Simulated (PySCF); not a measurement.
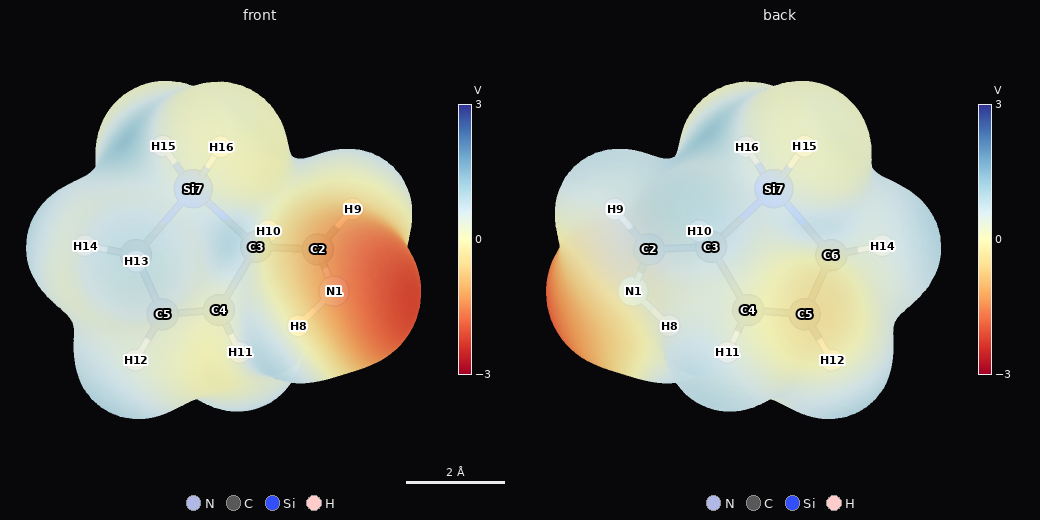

Figure 1: C$_{5}$H$_{9}$NSi (SMILES [H]/N=C\[C@H]1C=CC[SiH2]1). The molecular electrostatic potential painted on the density surface at 0.002 e/bohr³, seen from the front and from behind; red is negative and blue positive.

Geometry: PBE0-D3(BJ)/def2-SVP.

Computed with PBE0/pcSseg-1, SCF density, gas phase, non-relativistic (PySCF 2.14.0).

```yaml
atoms:
  - { symbol: N, position_ang: [1.9204, -1.0245, 1.3705] }
  - { symbol: C, position_ang: [1.9107, -0.2637, 0.3567] }
  - { symbol: C, position_ang: [0.8082, -0.0856, -0.6541] }
  - { symbol: C, position_ang: [-0.2127, -1.1956, -0.6245] }
  - { symbol: C, position_ang: [-1.4471, -0.9479, -0.1616] }
  - { symbol: C, position_ang: [-1.8085, 0.4454, 0.2795] }
  - { symbol: Si, position_ang: [-0.2888, 1.4443, -0.2655] }
  - { symbol: H, position_ang: [1.0392, -1.5538, 1.4166] }
  - { symbol: H, position_ang: [2.8001, 0.3709, 0.1912] }
  - { symbol: H, position_ang: [1.2649, 0.0263, -1.6532] }
  - { symbol: H, position_ang: [0.0814, -2.2011, -0.9465] }
  - { symbol: H, position_ang: [-2.1940, -1.7480, -0.1033] }
  - { symbol: H, position_ang: [-1.9871, 0.4905, 1.3681] }
  - { symbol: H, position_ang: [-2.7386, 0.7952, -0.1983] }
  - { symbol: H, position_ang: [-0.5579, 2.2521, -1.4937] }
  - { symbol: H, position_ang: [0.2908, 2.3340, 0.7834] }
```

Q: Where is the surface potential most negative and most positive?

A: The most negative region (about −2.2 V) lies over N1, the most positive (about +1.3 V) over Si7. N1 is a likely acceptor of a hydrogen bond.

The PBE0/pcSseg-1 NMR shielding run behind this (16 atoms in its input) took 46 s of wall time on one thread of Arm Neoverse N1, with a peak memory of 0.81 GiB. The host was shared with other jobs.
